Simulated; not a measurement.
## Molecular dynamics, with input and output: SnH₃Cl (part 1 of 2)

- system: SnH₃Cl
- method: RKS PBE0-D4/def2-SVP

One setting was made poor on purpose. It belongs to a series of runs on one base structure; here: dynamics from the last frame of an earlier run. Figures and captions count atoms from 1; the log counts them from 0 in places.

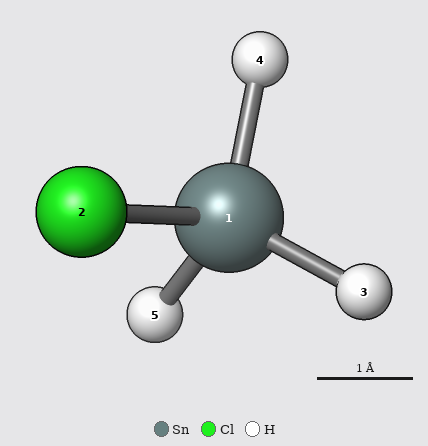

Fig. 1: The input geometry (ball-and-stick view, seen at a tilt; atoms are numbered from 1 in the order of the input). Sticks mark near contacts. Bond lengths as drawn: Cl–Sn 2.37 Å and H–Sn 1.65 to 1.78 Å.

### The input
```yaml
crystal:
  periodic: [false, false, false]
  atoms:
    - { symbol: Sn, position_ang: [-0.004926, 0.001007, -0.055924] }
    - { symbol: Cl, position_ang: [0.00263, -0.00504, 2.312133] }
    - { symbol: H, position_ang: [1.727889, -0.025061, -0.460302] }
    - { symbol: H, position_ang: [-0.745408, 1.509636, -0.528392] }
    - { symbol: H, position_ang: [-0.712259, -1.455233, -0.350596] }
basis:
  gaussian: { orbitals: def2-SVP }
hamiltonian:
  xc: pbe0
  dispersion: d4
md:
  timestep: 3.0
  n_steps: 40
  ensemble: nvt_nose_hoover
  temperature: 1500.0
  initial_velocities: maxwell_boltzmann
  seed: 102648
  nose_hoover: { tau: 300.0, chain_length: 1 }
```

Run on 1 thread of Arm Neoverse V2, 24 GiB of memory available, shared host.

Launch command:
```bash
dft run input.yaml --threads 1 --pin off --max-ram 2048MiB --backend cpu --events-out ev --progress --plain --runs-dir out
```

### The program's output
```
Engine: dft, aarch64-unknown-linux-gnu
Functional definition: PBE0
  parameter a = 0.25
  parameter kappa = 0.804
  parameter beta = 0.06672455060314922
  exchange = (1 - a)*pbe_x(kappa = kappa, mu = beta*pi^2/3) + a*exact_x
  correlation = pbe_c(beta = beta)
701 factors; integrals over basis functions are off by at most 3.3e-4 eV
mean field evaluation 1: about -18394.6722 eV, gradient 1.4e1 eV
mean field evaluation 2: about -18394.6399 eV, gradient 1.4e1 eV
mean field evaluation 4: about -18395.1884 eV, gradient 2.5e-1 eV
mean field evaluation 8: about -18395.2041 eV, gradient 1.9e-3 eV
mean field -18395.20414737 eV, -676.0112836985 hartree, gradient 4.9e-5 eV, S^2 0.000000; 0 other end points of the search recorded, 0 dependent functions left out
the calculation of the forces begins
reference -18395.20417360 eV, -676.0112846625 hartree; 21, 21 occupied and 38, 38 virtual orbitals, 701 factors
md step     0: t =     0.00 fs  T =  1500.0 K  F+E_penalty+E_count = -18395.27554716 eV  E_kin = 0.581670 eV  conserved = -18394.69387716 eV  (21 SCF iters)
these checks for a lower state are left out or cut short: starts, cluster_reference, orbital_swaps, neighbouring_geometries, increment
701 factors; integrals over basis functions are off by at most 3.3e-4 eV
mean field evaluation 16: about -18395.1998 eV, gradient 6.6e-2 eV
mean field -18395.19987728 eV, -676.0111267756 hartree, gradient 8.6e-6 eV, S^2 0.000000; 0 other end points of the search recorded, 0 dependent functions left out
[... from here on the field's lines of each further geometry are left out, up to the last ...]
md step     1: t =     3.00 fs  T =  1486.4 K  F+E_penalty+E_count = -18395.27130903 eV  E_kin = 0.576388 eV  conserved = -18394.69492142 eV  (25 SCF iters, 9 dispersion substeps)
md step     2: t =     6.00 fs  T =  1073.4 K  F+E_penalty+E_count = -18395.09654404 eV  E_kin = 0.416254 eV  conserved = -18394.68029434 eV  (25 SCF iters, 9 dispersion substeps)
md step     3: t =     9.00 fs  T =   618.4 K  F+E_penalty+E_count = -18394.91649167 eV  E_kin = 0.239794 eV  conserved = -18394.67672132 eV  (25 SCF iters, 9 dispersion substeps)
md step     4: t =    12.00 fs  T =   405.9 K  F+E_penalty+E_count = -18394.82868385 eV  E_kin = 0.157382 eV  conserved = -18394.67136007 eV  (25 SCF iters, 9 dispersion substeps)
md step     5: t =    15.00 fs  T =   548.8 K  F+E_penalty+E_count = -18394.89232975 eV  E_kin = 0.212826 eV  conserved = -18394.67962142 eV  (25 SCF iters, 9 dispersion substeps)
md step     6: t =    18.00 fs  T =   822.2 K  F+E_penalty+E_count = -18395.00506674 eV  E_kin = 0.318848 eV  conserved = -18394.68645675 eV  (25 SCF iters, 9 dispersion substeps)
md step     7: t =    21.00 fs  T =   998.6 K  F+E_penalty+E_count = -18395.06654915 eV  E_kin = 0.387231 eV  conserved = -18394.67974635 eV  (25 SCF iters, 9 dispersion substeps)
md step     8: t =    24.00 fs  T =  1039.7 K  F+E_penalty+E_count = -18395.09493588 eV  E_kin = 0.403189 eV  conserved = -18394.69241439 eV  (25 SCF iters, 9 dispersion substeps)
md step     9: t =    27.00 fs  T =   828.5 K  F+E_penalty+E_count = -18394.99858269 eV  E_kin = 0.321259 eV  conserved = -18394.67823345 eV  (25 SCF iters, 9 dispersion substeps)
md step    10: t =    30.00 fs  T =   709.9 K  F+E_penalty+E_count = -18394.94977497 eV  E_kin = 0.275300 eV  conserved = -18394.67561061 eV  (25 SCF iters, 9 dispersion substeps)
md step    11: t =    33.00 fs  T =   843.8 K  F+E_penalty+E_count = -18395.00811607 eV  E_kin = 0.327217 eV  conserved = -18394.68229455 eV  (25 SCF iters, 9 dispersion substeps)
md step    12: t =    36.00 fs  T =   971.0 K  F+E_penalty+E_count = -18395.06052090 eV  E_kin = 0.376539 eV  conserved = -18394.68571060 eV  (25 SCF iters, 9 dispersion substeps)
md step    13: t =    39.00 fs  T =  1086.3 K  F+E_penalty+E_count = -18395.09691471 eV  E_kin = 0.421253 eV  conserved = -18394.67779792 eV  (25 SCF iters, 9 dispersion substeps)
md step    14: t =    42.00 fs  T =  1215.8 K  F+E_penalty+E_count = -18395.15829578 eV  E_kin = 0.471461 eV  conserved = -18394.68944984 eV  (25 SCF iters, 9 dispersion substeps)
md step    15: t =    45.00 fs  T =  1126.4 K  F+E_penalty+E_count = -18395.11441996 eV  E_kin = 0.436780 eV  conserved = -18394.68076164 eV  (26 SCF iters, 9 dispersion substeps)
md step    16: t =    48.00 fs  T =  1018.3 K  F+E_penalty+E_count = -18395.07466785 eV  E_kin = 0.394872 eV  conserved = -18394.68340104 eV  (22 SCF iters, 9 dispersion substeps)
md step    17: t =    51.00 fs  T =   864.9 K  F+E_penalty+E_count = -18395.02229412 eV  E_kin = 0.335379 eV  conserved = -18394.69096873 eV  (24 SCF iters, 9 dispersion substeps)
md step    18: t =    54.00 fs  T =   499.7 K  F+E_penalty+E_count = -18394.86260190 eV  E_kin = 0.193781 eV  conserved = -18394.67322172 eV  (25 SCF iters, 9 dispersion substeps)
md step    19: t =    57.00 fs  T =   309.9 K  F+E_penalty+E_count = -18394.79126559 eV  E_kin = 0.120170 eV  conserved = -18394.67572217 eV  (25 SCF iters, 9 dispersion substeps)
md step    20: t =    60.00 fs  T =   417.6 K  F+E_penalty+E_count = -18394.83460409 eV  E_kin = 0.161924 eV  conserved = -18394.67753428 eV  (25 SCF iters, 9 dispersion substeps)
md step    21: t =    63.00 fs  T =   684.5 K  F+E_penalty+E_count = -18394.93733842 eV  E_kin = 0.265419 eV  conserved = -18394.67714733 eV  (27 SCF iters, 9 dispersion substeps)
md step    22: t =    66.00 fs  T =  1134.0 K  F+E_penalty+E_count = -18395.11667493 eV  E_kin = 0.439732 eV  conserved = -18394.68282507 eV  (25 SCF iters, 9 dispersion substeps)
md step    23: t =    69.00 fs  T =  1450.5 K  F+E_penalty+E_count = -18395.25139196 eV  E_kin = 0.562459 eV  conserved = -18394.69576762 eV  (25 SCF iters, 9 dispersion substeps)
md step    24: t =    72.00 fs  T =  1434.4 K  F+E_penalty+E_count = -18395.23173717 eV  E_kin = 0.556244 eV  conserved = -18394.68339829 eV  (25 SCF iters, 9 dispersion substeps)
md step    25: t =    75.00 fs  T =  1220.6 K  F+E_penalty+E_count = -18395.15258359 eV  E_kin = 0.473321 eV  conserved = -18394.68815860 eV  (25 SCF iters, 9 dispersion substeps)
md step    26: t =    78.00 fs  T =   771.7 K  F+E_penalty+E_count = -18394.96501839 eV  E_kin = 0.299251 eV  conserved = -18394.67542150 eV  (25 SCF iters, 9 dispersion substeps)
md step    27: t =    81.00 fs  T =   483.5 K  F+E_penalty+E_count = -18394.85031245 eV  E_kin = 0.187494 eV  conserved = -18394.67297198 eV  (25 SCF iters, 9 dispersion substeps)
md step    28: t =    84.00 fs  T =   457.0 K  F+E_penalty+E_count = -18394.84859921 eV  E_kin = 0.177207 eV  conserved = -18394.68194581 eV  (25 SCF iters, 9 dispersion substeps)
md step    29: t =    87.00 fs  T =   600.1 K  F+E_penalty+E_count = -18394.88999366 eV  E_kin = 0.232713 eV  conserved = -18394.66831191 eV  (25 SCF iters, 9 dispersion substeps)
md step    30: t =    90.00 fs  T =   975.2 K  F+E_penalty+E_count = -18395.05337768 eV  E_kin = 0.378180 eV  conserved = -18394.68697701 eV  (24 SCF iters, 9 dispersion substeps)
md step    31: t =    93.00 fs  T =  1194.5 K  F+E_penalty+E_count = -18395.13683998 eV  E_kin = 0.463202 eV  conserved = -18394.68647677 eV  (26 SCF iters, 9 dispersion substeps)
md step    32: t =    96.00 fs  T =  1189.2 K  F+E_penalty+E_count = -18395.13162471 eV  E_kin = 0.461166 eV  conserved = -18394.68448146 eV  (26 SCF iters, 9 dispersion substeps)
md step    33: t =    99.00 fs  T =  1081.8 K  F+E_penalty+E_count = -18395.09011804 eV  E_kin = 0.419509 eV  conserved = -18394.68577842 eV  (25 SCF iters, 9 dispersion substeps)
md step    34: t =   102.00 fs  T =   816.0 K  F+E_penalty+E_count = -18394.97955404 eV  E_kin = 0.316420 eV  conserved = -18394.67928241 eV  (22 SCF iters, 9 dispersion substeps)
md step    35: t =   105.00 fs  T =   685.3 K  F+E_penalty+E_count = -18394.92138837 eV  E_kin = 0.265763 eV  conserved = -18394.67257371 eV  (25 SCF iters, 9 dispersion substeps)
md step    36: t =   108.00 fs  T =   856.6 K  F+E_penalty+E_count = -18394.99890616 eV  E_kin = 0.332156 eV  conserved = -18394.68455290 eV  (25 SCF iters, 9 dispersion substeps)
md step    37: t =   111.00 fs  T =   959.7 K  F+E_penalty+E_count = -18395.03585956 eV  E_kin = 0.372158 eV  conserved = -18394.68254045 eV  (26 SCF iters, 9 dispersion substeps)
md step    38: t =   114.00 fs  T =  1084.8 K  F+E_penalty+E_count = -18395.07595275 eV  E_kin = 0.420677 eV  conserved = -18394.67531036 eV  (26 SCF iters, 9 dispersion substeps)
md step    39: t =   117.00 fs  T =  1262.6 K  F+E_penalty+E_count = -18395.16997804 eV  E_kin = 0.489603 eV  conserved = -18394.70180673 eV  (25 SCF iters, 9 dispersion substeps)
the calculation of the forces begins
reference -18394.94649075 eV, -676.0018149926 hartree; 21, 21 occupied and 38, 38 virtual orbitals, 701 factors
701 factors; integrals over basis functions are off by at most 4.4e-4 eV
mean field -18394.94646472 eV, -676.0018140358 hartree, gradient 8.9e-6 eV, S^2 0.000000; 1 other end points of the search recorded, 0 dependent functions left out
the calculation of the forces begins
reference -18394.94649075 eV, -676.0018149926 hartree; 21, 21 occupied and 38, 38 virtual orbitals, 701 factors
md step    40: t =   120.00 fs  T =   946.4 K  F+E_penalty+E_count = -18395.01815065 eV  E_kin = 0.367012 eV  conserved = -18394.67390063 eV  (22 SCF iters, 9 dispersion substeps)
```

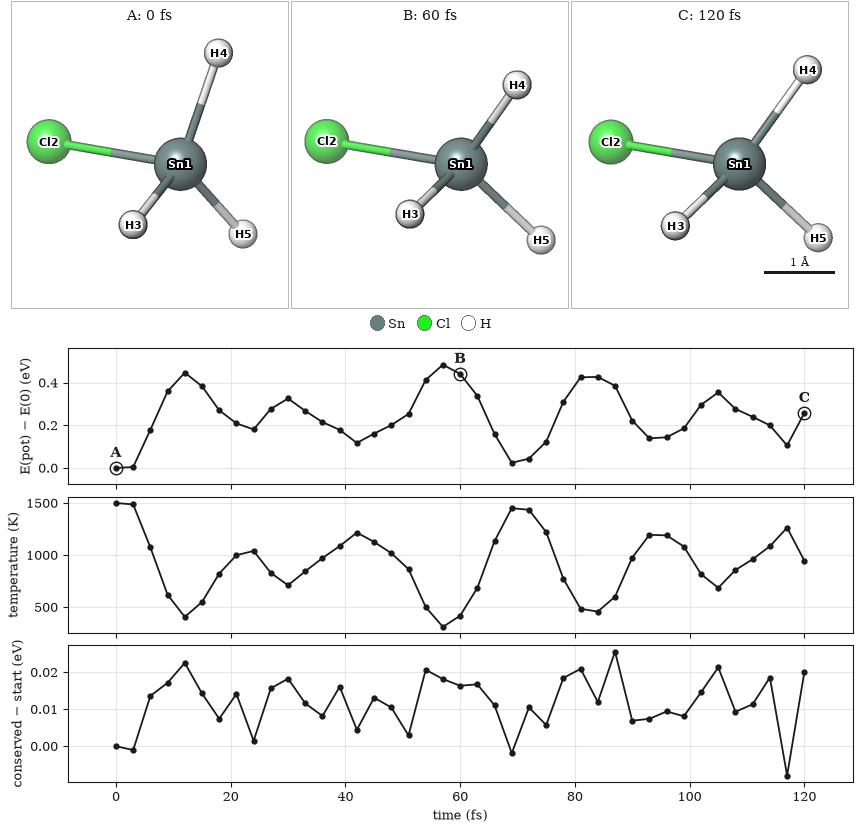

Fig. 2: Frames of the molecular dynamics (ball-and-stick, seen at a tilt) above the curves, on which the letters mark them. The trajectory kept here has 41 frames over 120 fs. The temperature starts at 1500 K, ranges from 310 to 1500 K and averages 938 K over the second half. The potential energy ends 0.257 eV above its first value. The conserved quantity stays within 0.033 eV. After an unweighted best fit of the last frame on the first, the root-mean-square displacement is 0.26 Å.

```
Total energy: -18395.01817669 eV, -676.0044494021 hartree
Atom 0 at    -0.002270     0.009973    -0.043638 Å, force    -1.409084    -1.126334    -0.679111 eV/Å
Atom 1 at     0.004117    -0.021003     2.274077 Å, force    -0.527861     0.191224     0.894791 eV/Å
Atom 2 at     1.605694    -0.182504    -0.021274 Å, force     1.469151     0.199647    -0.692568 eV/Å
Atom 3 at    -0.948701     1.194669    -0.815834 Å, force     0.248727     0.348007     0.210671 eV/Å
Atom 4 at    -0.751922    -1.477310    -0.610703 Å, force     0.219067     0.387455     0.266218 eV/Å
Dipole moment:     0.035920     0.133481    -0.527548 e Å
```

### Trajectory as extended XYZ (Å, eV, eV/Å), 36 of the 41 frames kept, from step=0 to step=40
```
5
Properties=species:S:1:pos:R:3:forces:R:3 step=0 time_fs=0.0 energy=-18395.27555 temperature=1500.0
Sn   -0.0049    0.0010   -0.0559    1.3211   1.1266   0.3516
Cl    0.0026   -0.0050    2.3121   -0.0305   0.1073  -0.0055
H     1.7279   -0.0251   -0.4603   -0.8605   0.0504   0.0562
H    -0.7454    1.5096   -0.5284    0.1239  -0.5873   0.0446
H    -0.7123   -1.4552   -0.3506   -0.5540  -0.6972  -0.4469
5
Properties=species:S:1:pos:R:3:forces:R:3 step=1 time_fs=3.0 energy=-18395.27131 temperature=1486.4
Sn   -0.0031   -0.0008   -0.0519    0.3788   0.8869   0.2807
Cl   -0.0015   -0.0036    2.3054    0.0997   0.0602   0.0504
H     1.5619    0.1172   -0.6626    0.5221  -0.2337   0.0310
H    -0.6247    1.5058   -0.5321   -0.4534  -0.0176   0.0015
H    -0.7428   -1.4299   -0.3862   -0.5472  -0.6959  -0.3637
5
Properties=species:S:1:pos:R:3:forces:R:3 step=2 time_fs=6.0 energy=-18395.09654 temperature=1073.4
Sn   -0.0009   -0.0020   -0.0476   -0.3580  -0.3648  -0.2216
Cl   -0.0054   -0.0021    2.2987    0.2148   0.0036   0.0972
H     1.4410    0.2393   -0.8623    0.9743  -0.4891   0.0980
H    -0.5431    1.5005   -0.5357   -0.9164   0.4892   0.0123
H    -0.8206   -1.4645   -0.4530    0.0853   0.3611   0.0140
5
Properties=species:S:1:pos:R:3:forces:R:3 step=3 time_fs=9.0 energy=-18394.91649 temperature=618.4
Sn    0.0010   -0.0034   -0.0435   -0.1608  -0.0577  -1.4582
Cl   -0.0087   -0.0006    2.2924    0.2968  -0.0502   0.1749
H     1.4039    0.3193   -1.0536    0.2190  -0.7686   0.7455
H    -0.5405    1.5373   -0.5382   -0.8082   0.0630   0.2622
H    -0.8910   -1.4681   -0.5187    0.4532   0.8134   0.2756
5
Properties=species:S:1:pos:R:3:forces:R:3 step=5 time_fs=15.0 energy=-18394.89233 temperature=548.8
Sn    0.0045   -0.0056   -0.0390   -0.0214   1.9307  -1.9942
Cl   -0.0131    0.0021    2.2811    0.4012  -0.1488   0.3962
H     1.3479    0.2774   -1.2049   -0.1093  -0.5956   1.1447
H    -0.7094    1.5725   -0.4588   -0.0600  -0.7236   0.4044
H    -0.9237   -1.2939   -0.5773   -0.2104  -0.4627   0.0489
5
Properties=species:S:1:pos:R:3:forces:R:3 step=6 time_fs=18.0 energy=-18395.00507 temperature=822.2
Sn    0.0062   -0.0049   -0.0390   -0.6155   1.7830  -1.0349
Cl   -0.0139    0.0029    2.2768    0.4389  -0.2044   0.5122
H     1.3006    0.1703   -1.1307    0.6657  -0.2441   0.4734
H    -0.8167    1.5031   -0.3647    0.0718  -0.3296   0.1565
H    -0.9432   -1.2262   -0.5897   -0.5609  -1.0049  -0.1072
5
Properties=species:S:1:pos:R:3:forces:R:3 step=7 time_fs=21.0 energy=-18395.06655 temperature=998.6
Sn    0.0075   -0.0029   -0.0398   -1.9433   0.3110  -0.4142
Cl   -0.0136    0.0032    2.2738    0.4513  -0.2619   0.6371
H     1.3106    0.0421   -1.0156    1.4384  -0.0225  -0.2518
H    -0.9177    1.4053   -0.2570    0.0114   0.3005  -0.1580
H    -1.0110   -1.2450   -0.6114    0.0421  -0.3271   0.1871
```

The PBE0-D4/def2-SVP dynamics run behind this (5 atoms in its input) took 69 s of wall time on one thread of Arm Neoverse V2. The machine was shared, so the time is rough. The program was a development build.
